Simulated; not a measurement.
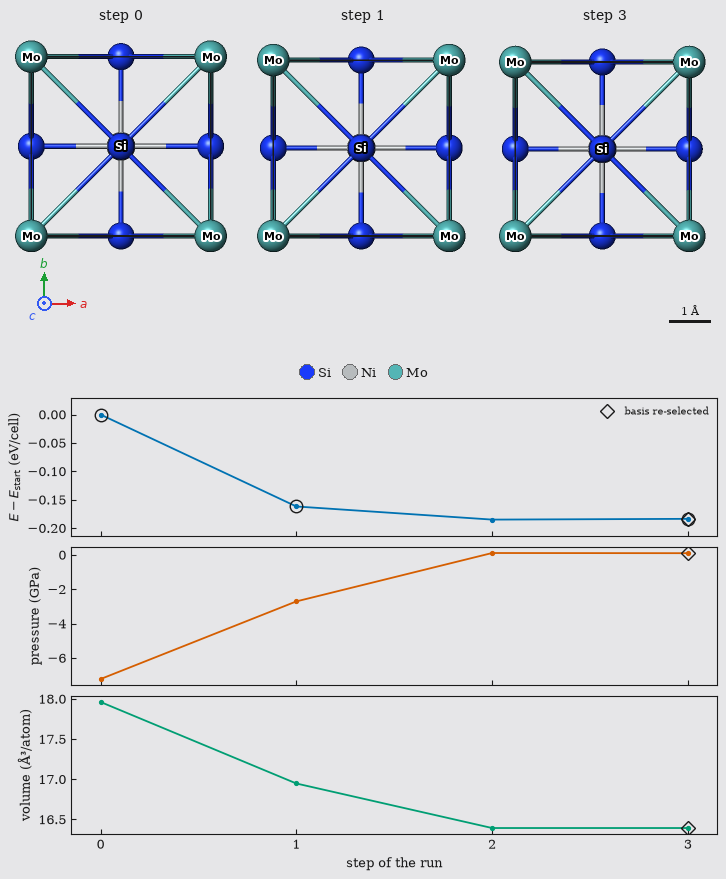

Frames of a relaxation of a crystal of Si₃NiMo (a generated structure, set up in Pm-3m) (coarse preliminary run), marked on the history of the run. Style: ball-and-stick. Shown: the cell of the calculation, along the c axis.

Computed with DFT PBE, scalar-relativistic, plane waves, PAW. (plane-wave cutoff 420 eV; k-point mesh 4 × 4 × 4; occupations gaussian; smearing width 0.1 eV; collinear spin; cell and atoms relaxed; force threshold 0.04 eV/Å; at most 70 steps)

What happens along the run?

Over 2 accepted moves (3 points after the start) the energy falls by 0.184 eV per cell of the calculation. All forces vanish by symmetry, so only the cell relaxes. The pressure goes from −7.23 to 0.10 GPa. The SCF was repeated once at an unchanged geometry on a basis and grid sized afresh for the cell, which shifted the energy by 1.3 meV per cell of the calculation at most. No atom moves by more than 0.005 Å relative to the cell. The volume changes by −8.7 %, with a = b = c 4.478 → 4.344 Å (−3.0 %). Among the contacts that change: Mo–Si 3.167 → 3.072 Å, Ni–Si 2.239 → 2.172 Å. The space group stays Pm-3m (No. 221). Energy changes below include the shifts from bases selected anew. From step 0 to 1: volume −5.6 %, energy −0.162 eV per cell of the calculation. From step 1 to 3: volume −3.3 %, energy −21.8 meV per cell of the calculation.

| step | E − E(0), meV/atom | pressure, GPa | volume, Å³/atom | note |
| --- | --- | --- | --- | --- |
| 0 | 0.00 | -7.23 | 17.962 |  |
| 1 | -32.36 | -2.71 | 16.948 |  |
| 2 | -36.99 | 0.11 | 16.393 |  |
| 3 | -36.72 | 0.10 | 16.393 | same geometry, new basis |

The PBE cell relaxation behind this (5 atoms in its input) took 22 s on one thread of Arm Neoverse V1, with a peak memory of 0.37 GiB. The command was `dft run input.yaml --threads 1 --pin off --max-ram 2560MiB --backend cpu --events-out ev --progress --plain --runs-dir out`. The host was shared, so the time is rough. The program was a development build.
